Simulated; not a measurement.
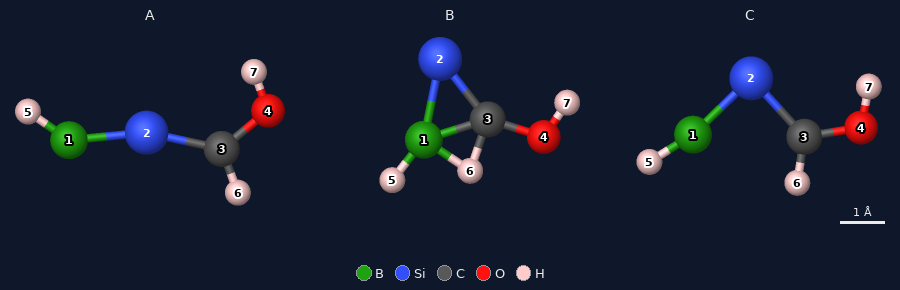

3 geometries from one relaxation of CH3BOSi, in shuffled order. The picture is a ball-and-stick view, seen face on.

These are results of an electronic-structure code, RKS PBE0-D4/def2-TZVP, not measurements. Settings: force threshold 0.005 eV/Å; at most 200 steps.

**Put them in the order of the run, from the start to the converged end.**

A, C, B. They are steps 0, 8, 26, at +184.3 kJ/mol, +92.4 kJ/mol relative to the last. H5 moves most after the best rigid fit: 2.18 Å. By element the largest moves are H 2.18 Å, Si 1.72 Å, B 1.27 Å, C 1.04 Å, O 0.83 Å. Some distances before and after: B1–H6 4.090 → 1.292 Å, B1–C3 3.536 → 1.551 Å, C3–H6 1.084 → 1.262 Å, B1–Si2 1.801 → 1.916 Å. New bonds form: B1–C3 (3.54 → 1.55 Å), B1–H6 (4.09 → 1.29 Å). Among the angles between lasting bonds that change: B1–Si2–C3 162.1° → 49.4°, O4–C3–H6 109.4° → 91.3°, Si2–C3–O4 128.1° → 145.5°. Over 23 accepted moves (26 points after the start) the energy falls by 184.3 kJ/mol. The largest force component goes from 2 to 0.0024 eV/Å. The line search rejected the trial steps at points 18, 20, 22 of the run. The run took 74 s on 2 threads of Arm Neoverse V1 (shared host).
